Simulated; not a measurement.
# Run report: CH₇ClOSi₂, geometry relaxation (part 1 of 3)

The run: geometry relaxation of CH₇ClOSi₂. Method and program: RKS LDA/6-31G.

It belongs to a series of runs on one base structure; here: end point B relaxed. Figures and captions count atoms from 1; the log counts them from 0 in places.

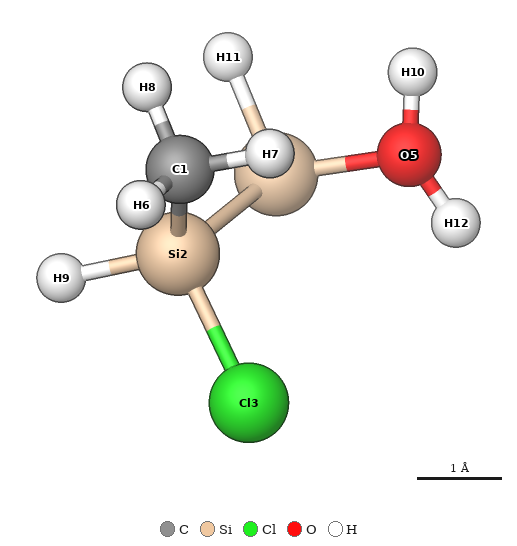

*The structure as given in the input (ball-and-stick view, seen at a tilt; atoms are numbered from 1 in the order of the input).*

### The input
```yaml
crystal:
  periodic: [false, false, false]
  atoms:
    - { symbol: C, position_ang: [-1.1579, -0.398, 1.4138] }
    - { symbol: Si, position_ang: [0.4592, -0.6076, 0.6558] }
    - { symbol: Cl, position_ang: [1.806, 0.4945, 1.7038] }
    - { symbol: Si, position_ang: [0.5181, 0.1027, -1.5607] }
    - { symbol: O, position_ang: [0.1338, 1.7129, -1.7002] }
    - { symbol: H, position_ang: [-1.22, -0.6467, 2.4506] }
    - { symbol: H, position_ang: [-1.4841, 0.7, 1.3683] }
    - { symbol: H, position_ang: [-1.9303, -0.9215, 0.8719] }
    - { symbol: H, position_ang: [0.8796, -2.014, 0.8074] }
    - { symbol: H, position_ang: [-0.72698, 1.65175, -2.18539] }
    - { symbol: H, position_ang: [-0.6018, -0.6496, -2.2969] }
    - { symbol: H, position_ang: [0.9056, 2.3222, -1.5196] }
basis:
  gaussian: { orbitals: "6-31G" }
hamiltonian:
  xc: lda
relax:
  f_tol: 0.02
  max_steps: 50
```

Hardware: 1 thread of Intel Xeon @ 2.50GHz (Skylake/Cascade Lake), 189 GiB of memory available, shared host.

Command:
```bash
dft run input.yaml --threads 1 --pin off --max-ram 2048MiB --backend cpu --events-out ev --progress --plain --runs-dir out
```

### Output
```
The last accepted step is kept in [file] (removed where the run ends without a failure and the disk answers)
Engine: dft, x86_64-unknown-linux-gnu
Functional definition: SPW92
  exchange = slater_x
  correlation = pw_c
911 factors; integrals over basis functions are off by at most 1.7e-4 eV
mean field evaluation 1: about -31330.2427 eV, gradient 6.7e1 eV
mean field evaluation 2: about -31313.0633 eV, gradient 9.8e1 eV
mean field evaluation 4: about -31339.7186 eV, gradient 9.8e0 eV
mean field evaluation 8: about -31340.0705 eV, gradient 1.9e-1 eV
mean field evaluation 16: about -31340.0706 eV, gradient 2.7e-5 eV
mean field -31340.07063375 eV, -1151.7263527275 hartree, gradient 2.8e-5 eV, S^2 0.000000; 1 other end points of the search recorded, 0 dependent functions left out
the calculation of the forces begins
reference -31340.07066839 eV, -1151.7263540004 hartree; 33, 33 occupied and 38, 38 virtual orbitals, 911 factors
relax step   1: F+E_penalty+E_count = -31340.07063375 eV  Δ(F+E_penalty+E_count) = +0.000e0 eV  max|allowed force component| = 7.189e0 eV/Å  Δτ_max = 0.0000 Å  (45 SCF iters, accepted)
these checks for a lower state are left out or cut short: starts, cluster_reference, orbital_swaps, neighbouring_geometries, increment
911 factors; integrals over basis functions are off by at most 1.7e-4 eV
mean field -31341.67351534 eV, -1151.7852575394 hartree, gradient 2.0e-5 eV, S^2 0.000000; 0 other end points of the search recorded, 0 dependent functions left out
[... from here on the field's lines of each further geometry are left out, up to the last ...]
relax step   2: F+E_penalty+E_count = -31341.67351534 eV  Δ(F+E_penalty+E_count) = -1.603e0 eV  max|allowed force component| = 3.914e0 eV/Å  Δτ_max = 0.1944 Å  (27 SCF iters, accepted)
relax step   3: F+E_penalty+E_count = -31342.44055172 eV  Δ(F+E_penalty+E_count) = -7.670e-1 eV  max|allowed force component| = 1.446e0 eV/Å  Δτ_max = 0.1942 Å  (27 SCF iters, accepted)
relax step   4: F+E_penalty+E_count = -31342.64936123 eV  Δ(F+E_penalty+E_count) = -2.088e-1 eV  max|allowed force component| = 6.035e-1 eV/Å  Δτ_max = 0.1932 Å  (27 SCF iters, accepted)
relax step   5: F+E_penalty+E_count = -31342.66766165 eV  Δ(F+E_penalty+E_count) = -1.830e-2 eV  max|allowed force component| = 1.058e0 eV/Å  Δτ_max = 0.1902 Å  (26 SCF iters, accepted)
relax step   6: F+E_penalty+E_count = -31342.66078936 eV  Δ(F+E_penalty+E_count) = +6.872e-3 eV  max|allowed force component| = 1.532e0 eV/Å  Δτ_max = 0.1928 Å  (28 SCF iters, rejected (line search))
relax step   7: F+E_penalty+E_count = -31342.70279831 eV  Δ(F+E_penalty+E_count) = -3.514e-2 eV  max|allowed force component| = 6.207e-1 eV/Å  Δτ_max = 0.0962 Å  (27 SCF iters, accepted)
relax step   8: F+E_penalty+E_count = -31342.74124723 eV  Δ(F+E_penalty+E_count) = -3.845e-2 eV  max|allowed force component| = 2.174e-1 eV/Å  Δτ_max = 0.0977 Å  (27 SCF iters, accepted)
relax step   9: F+E_penalty+E_count = -31342.78802040 eV  Δ(F+E_penalty+E_count) = -4.677e-2 eV  max|allowed force component| = 4.165e-1 eV/Å  Δτ_max = 0.1467 Å  (27 SCF iters, accepted)
relax step  10: F+E_penalty+E_count = -31342.86941089 eV  Δ(F+E_penalty+E_count) = -8.139e-2 eV  max|allowed force component| = 7.925e-1 eV/Å  Δτ_max = 0.1954 Å  (26 SCF iters, accepted)
relax step  11: F+E_penalty+E_count = -31342.95287504 eV  Δ(F+E_penalty+E_count) = -8.346e-2 eV  max|allowed force component| = 6.552e-1 eV/Å  Δτ_max = 0.1951 Å  (27 SCF iters, accepted)
relax step  12: F+E_penalty+E_count = -31342.99464307 eV  Δ(F+E_penalty+E_count) = -4.177e-2 eV  max|allowed force component| = 3.786e-1 eV/Å  Δτ_max = 0.1949 Å  (28 SCF iters, accepted)
relax step  13: F+E_penalty+E_count = -31343.00760596 eV  Δ(F+E_penalty+E_count) = -1.296e-2 eV  max|allowed force component| = 2.633e-1 eV/Å  Δτ_max = 0.1337 Å  (27 SCF iters, accepted)
relax step  14: F+E_penalty+E_count = -31343.03144082 eV  Δ(F+E_penalty+E_count) = -2.383e-2 eV  max|allowed force component| = 1.562e-1 eV/Å  Δτ_max = 0.1999 Å  (27 SCF iters, accepted)
relax step  15: F+E_penalty+E_count = -31343.03700702 eV  Δ(F+E_penalty+E_count) = -5.566e-3 eV  max|allowed force component| = 4.613e-1 eV/Å  Δτ_max = 0.1888 Å  (27 SCF iters, accepted)
relax step  16: F+E_penalty+E_count = -31343.04553067 eV  Δ(F+E_penalty+E_count) = -8.524e-3 eV  max|allowed force component| = 2.691e-1 eV/Å  Δτ_max = 0.0818 Å  (26 SCF iters, accepted)
relax step  17: F+E_penalty+E_count = -31343.04292679 eV  Δ(F+E_penalty+E_count) = +2.604e-3 eV  max|allowed force component| = 3.591e-1 eV/Å  Δτ_max = 0.1804 Å  (27 SCF iters, rejected (line search))
relax step  18: F+E_penalty+E_count = -31343.05191329 eV  Δ(F+E_penalty+E_count) = -6.383e-3 eV  max|allowed force component| = 1.235e-1 eV/Å  Δτ_max = 0.0877 Å  (27 SCF iters, accepted)
relax step  19: F+E_penalty+E_count = -31343.05501349 eV  Δ(F+E_penalty+E_count) = -3.100e-3 eV  max|allowed force component| = 1.812e-1 eV/Å  Δτ_max = 0.0975 Å  (27 SCF iters, accepted)
relax step  20: F+E_penalty+E_count = -31343.05640148 eV  Δ(F+E_penalty+E_count) = -1.388e-3 eV  max|allowed force component| = 4.131e-1 eV/Å  Δτ_max = 0.1467 Å  (27 SCF iters, accepted)
relax step  21: F+E_penalty+E_count = -31343.06254437 eV  Δ(F+E_penalty+E_count) = -6.143e-3 eV  max|allowed force component| = 2.069e-1 eV/Å  Δτ_max = 0.0570 Å  (26 SCF iters, accepted)
relax step  22: F+E_penalty+E_count = -31343.05399078 eV  Δ(F+E_penalty+E_count) = +8.554e-3 eV  max|allowed force component| = 3.769e-1 eV/Å  Δτ_max = 0.2000 Å  (27 SCF iters, rejected (line search))
relax step  23: F+E_penalty+E_count = -31343.06942433 eV  Δ(F+E_penalty+E_count) = -6.880e-3 eV  max|allowed force component| = 1.234e-1 eV/Å  Δτ_max = 0.1000 Å  (27 SCF iters, accepted)
relax step  24: F+E_penalty+E_count = -31343.07487518 eV  Δ(F+E_penalty+E_count) = -5.451e-3 eV  max|allowed force component| = 2.693e-1 eV/Å  Δτ_max = 0.0989 Å  (27 SCF iters, accepted)
relax step  25: F+E_penalty+E_count = -31343.08650689 eV  Δ(F+E_penalty+E_count) = -1.163e-2 eV  max|allowed force component| = 1.622e-1 eV/Å  Δτ_max = 0.1500 Å  (27 SCF iters, accepted)
relax step  26: F+E_penalty+E_count = -31343.09596595 eV  Δ(F+E_penalty+E_count) = -9.459e-3 eV  max|allowed force component| = 5.669e-1 eV/Å  Δτ_max = 0.1980 Å  (27 SCF iters, accepted)
relax step  27: F+E_penalty+E_count = -31343.10165404 eV  Δ(F+E_penalty+E_count) = -5.688e-3 eV  max|allowed force component| = 8.298e-1 eV/Å  Δτ_max = 0.1818 Å  (27 SCF iters, accepted)
relax step  28: F+E_penalty+E_count = -31343.13839239 eV  Δ(F+E_penalty+E_count) = -3.674e-2 eV  max|allowed force component| = 2.036e-1 eV/Å  Δτ_max = 0.1998 Å  (27 SCF iters, accepted)
relax step  29: F+E_penalty+E_count = -31343.15230517 eV  Δ(F+E_penalty+E_count) = -1.391e-2 eV  max|allowed force component| = 2.544e-1 eV/Å  Δτ_max = 0.1994 Å  (27 SCF iters, accepted)
relax step  30: F+E_penalty+E_count = -31343.16243178 eV  Δ(F+E_penalty+E_count) = -1.013e-2 eV  max|allowed force component| = 3.805e-1 eV/Å  Δτ_max = 0.1982 Å  (27 SCF iters, accepted)
relax step  31: F+E_penalty+E_count = -31343.17122222 eV  Δ(F+E_penalty+E_count) = -8.790e-3 eV  max|allowed force component| = 5.772e-1 eV/Å  Δτ_max = 0.1503 Å  (27 SCF iters, accepted)
relax step  32: F+E_penalty+E_count = -31343.16811611 eV  Δ(F+E_penalty+E_count) = +3.106e-3 eV  max|allowed force component| = 4.901e-1 eV/Å  Δτ_max = 0.1922 Å  (25 SCF iters, rejected (line search))
relax step  33: F+E_penalty+E_count = -31343.19416502 eV  Δ(F+E_penalty+E_count) = -2.294e-2 eV  max|allowed force component| = 2.051e-1 eV/Å  Δτ_max = 0.0934 Å  (27 SCF iters, accepted)
relax step  34: F+E_penalty+E_count = -31343.19925574 eV  Δ(F+E_penalty+E_count) = -5.091e-3 eV  max|allowed force component| = 7.769e-2 eV/Å  Δτ_max = 0.0836 Å  (27 SCF iters, accepted)
relax step  35: F+E_penalty+E_count = -31343.19374462 eV  Δ(F+E_penalty+E_count) = +5.511e-3 eV  max|allowed force component| = 1.675e-1 eV/Å  Δτ_max = 0.1193 Å  (27 SCF iters, rejected (line search))
relax step  36: F+E_penalty+E_count = -31343.20246369 eV  Δ(F+E_penalty+E_count) = -3.208e-3 eV  max|allowed force component| = 3.685e-2 eV/Å  Δτ_max = 0.0576 Å  (26 SCF iters, accepted)
relax step  37: F+E_penalty+E_count = -31343.20336881 eV  Δ(F+E_penalty+E_count) = -9.051e-4 eV  max|allowed force component| = 5.054e-2 eV/Å  Δτ_max = 0.0600 Å  (26 SCF iters, accepted)
relax step  38: F+E_penalty+E_count = -31343.20369256 eV  Δ(F+E_penalty+E_count) = -3.238e-4 eV  max|allowed force component| = 5.162e-2 eV/Å  Δτ_max = 0.0259 Å  (22 SCF iters, accepted)
relax step  39: F+E_penalty+E_count = -31343.20383657 eV  Δ(F+E_penalty+E_count) = -1.440e-4 eV  max|allowed force component| = 3.497e-2 eV/Å  Δτ_max = 0.0062 Å  (21 SCF iters, accepted)
the calculation of the forces begins
reference -31343.20392218 eV, -1151.8414989535 hartree; 33, 33 occupied and 38, 38 virtual orbitals, 911 factors
relax step  40: F+E_penalty+E_count = -31343.20388919 eV  Δ(F+E_penalty+E_count) = -5.261e-5 eV  max|allowed force component| = 1.467e-2 eV/Å  Δτ_max = 0.0025 Å  (21 SCF iters, accepted)
```

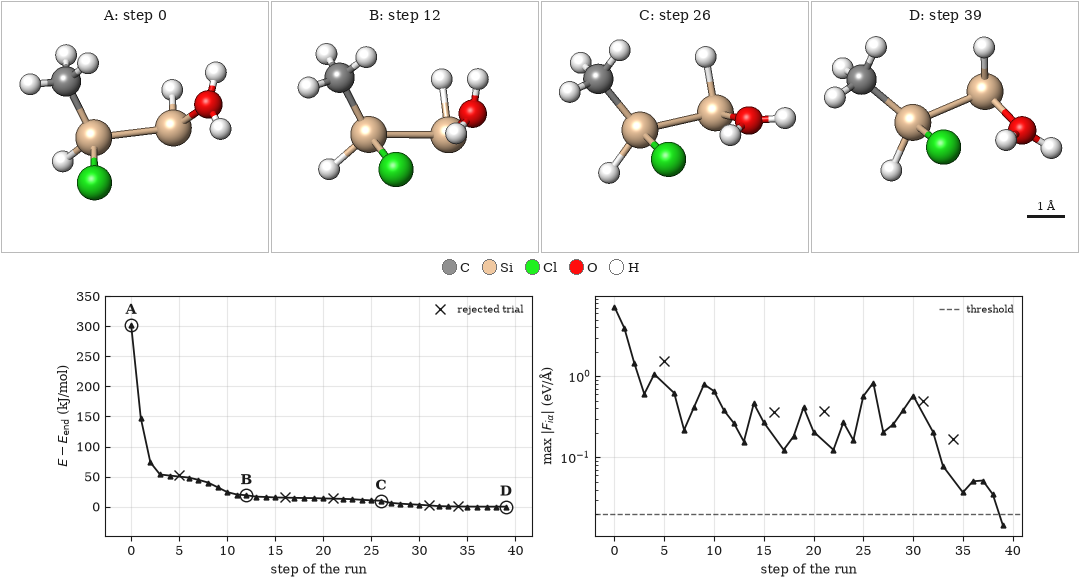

*Frames of the relaxation (ball-and-stick view, seen at a tilt) above the curves, on which the letters mark them (the first geometry is step 0 here and step 1 in the log).*

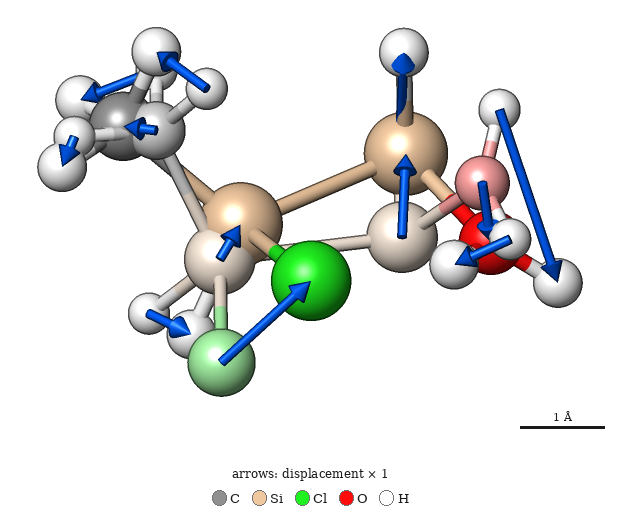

*Start (faint) and end (solid) with the displacements as blue arrows, at true length (ball-and-stick view, seen at a tilt). The two geometries are laid on each other by the best rigid fit.*

H10 moves most after the best rigid fit: 2.22 Å. Largest moves by element: H 2.22 Å, Cl 1.50 Å, Si 1.12 Å, O 0.83 Å, C 0.44 Å. Among the contacts that change: Si4–O5 1.661 → 1.961 Å, Si2–Cl3 2.031 → 2.314 Å, Si2–Si4 2.328 → 2.434 Å, C1–Si2 1.798 → 1.894 Å. Among the angles that change: Si2–Si4–O5 111.7° → 86.4°, H10–O5–H12 142.9° → 117.8°, Si4–O5–H10 100.5° → 121.4°. The energy falls by 302.3 kJ/mol in 39 geometry steps. Largest force component: 7.2 eV/Å at the start, 0.015 eV/Å at the end. The line search rejected the trial steps at points 5, 16, 21, 31, 34 (counted from 0) and went back. (Atoms are counted from 1 in the order of the input.)

```
911 factors; integrals over basis functions are off by at most 1.7e-4 eV
mean field -31343.20388919 eV, -1151.8414977409 hartree, gradient 8.6e-6 eV, S^2 0.000000; 1 other end points of the search recorded, 0 dependent functions left out
the calculation of the forces begins
reference -31343.20392218 eV, -1151.8414989535 hartree; 33, 33 occupied and 38, 38 virtual orbitals, 911 factors
Total energy: -31343.20392218 eV, -1151.8414989535 hartree
Atom 0 at    -1.345869    -0.879890     1.510606 Å, force    -0.000527    -0.001496    -0.000457 eV/Å
Atom 1 at     0.118390    -0.444985     0.391245 Å, force     0.000723     0.001670    -0.002254 eV/Å
Atom 2 at     0.736477     1.689775     1.034015 Å, force     0.000142    -0.001226    -0.010033 eV/Å
Atom 3 at    -0.225639    -0.166809    -2.001767 Å, force    -0.001235    -0.002273     0.001627 eV/Å
Atom 4 at     0.884963     1.442152    -1.850307 Å, force     0.003050     0.004434     0.014673 eV/Å
Atom 5 at    -1.071229    -0.783488     2.575502 Å, force    -0.000349    -0.000201    -0.001051 eV/Å
Atom 6 at    -2.198298    -0.213962     1.292016 Å, force     0.000900    -0.000188     0.000053 eV/Å
Atom 7 at    -1.658371    -1.925306     1.323496 Å, force     0.000753     0.001200     0.000125 eV/Å
Atom 8 at     1.347768    -1.203648     0.877136 Å, force    -0.000882    -0.000038     0.000296 eV/Å
Atom 9 at     1.539696     1.676648    -2.537960 Å, force    -0.002306    -0.002055     0.000993 eV/Å
Atom 10 at    -1.518327     0.663999    -1.667976 Å, force    -0.000895    -0.000024     0.000298 eV/Å
Atom 11 at     0.971661     1.892163    -0.937197 Å, force     0.000627     0.000197    -0.004270 eV/Å
Dipole moment:     0.222778     0.096450    -0.183783 e Å
```

### Trajectory as extended XYZ (Å, eV, eV/Å), 39 of the 40 frames kept, from step=1 to step=40
```
12
Properties=species:S:1:pos:R:3:forces:R:3 step=1 energy=-31340.07063
C    -1.1579   -0.3980    1.4138   -1.6984   2.3737   0.5464
Si    0.4592   -0.6076    0.6558   -1.3417  -1.1754  -2.4191
Cl    1.8060    0.4945    1.7038    2.0798   1.8108   1.6378
Si    0.5181    0.1027   -1.5607    4.6669  -7.1889   0.1202
O     0.1338    1.7129   -1.7002   -2.0370   3.6280   0.2673
H    -1.2200   -0.6467    2.4506   -0.0651  -0.5011   1.3274
H    -1.4841    0.7000    1.3683    0.4215  -0.9110  -0.0258
H    -1.9303   -0.9215    0.8719   -0.4924  -0.6682  -0.4763
H     0.8796   -2.0140    0.8074    0.2745  -0.7146  -0.1384
H    -0.7270    1.6518   -2.1854   -0.1373   2.5308  -0.3582
H    -0.6018   -0.6496   -2.2969   -0.6619   0.4368   0.2309
H     0.9056    2.3222   -1.5196   -1.0090   0.3790  -0.7124
12
Properties=species:S:1:pos:R:3:forces:R:3 step=2 energy=-31341.67351
C    -1.1948   -0.3754    1.4342   -1.0797   1.1146   0.3282
Si    0.4192   -0.6228    0.6050    0.2110  -0.2579  -0.6732
Cl    1.8557    0.5458    1.7388    0.4020   0.4292   0.3072
Si    0.6734    0.0196   -1.6429    2.5705  -3.9139  -0.3742
O     0.1161    1.6929   -1.6732   -1.2433   1.5577   0.2270
H    -1.2307   -0.6546    2.4873    0.0573  -0.2171   0.4342
H    -1.4895    0.7041    1.3742    0.1270  -0.3767   0.0429
H    -1.9576   -0.9315    0.8797   -0.2895  -0.3015  -0.1173
H     0.8797   -2.0379    0.7833    0.1247  -0.3615  -0.0132
H    -0.7364    1.6956   -2.1804    0.3981   1.6795   0.1474
H    -0.6170   -0.6227   -2.2653   -0.2304   0.3002   0.2433
H     0.8632    2.3335   -1.5319   -1.0477   0.3473  -0.5524
12
Properties=species:S:1:pos:R:3:forces:R:3 step=3 energy=-31342.44055
C    -1.2251   -0.3481    1.4370   -0.3646  -0.1091   0.0105
Si    0.4150   -0.6415    0.5773    0.2832  -0.0686  -0.2303
Cl    1.8649    0.5621    1.7415    0.0959   0.1556   0.0579
Si    0.8162   -0.0863   -1.7211    0.4361  -1.4458  -0.2292
O     0.0969    1.6715   -1.6521   -0.2592   0.2563   0.0907
H    -1.2247   -0.6555    2.4967    0.0734  -0.0191  -0.0107
H    -1.4989    0.7152    1.3781   -0.0609   0.1492   0.0128
H    -1.9840   -0.9366    0.8860   -0.1021   0.0145   0.0982
H     0.8867   -2.0661    0.7973   -0.0238  -0.1444   0.0716
H    -0.7430    1.7769   -2.1548    0.3054   0.7775   0.1834
H    -0.6190   -0.6015   -2.2301    0.2433   0.1067   0.1843
H     0.7962    2.3566   -1.5469   -0.6268   0.3273  -0.2392
```

Timing: the LDA/6-31G relaxation behind this (12 atoms in its input) took 5.3 min of wall time on one thread of Intel Xeon at 2.5 GHz (Skylake/Cascade Lake). The machine was shared, so the time is rough. The program was a development build.
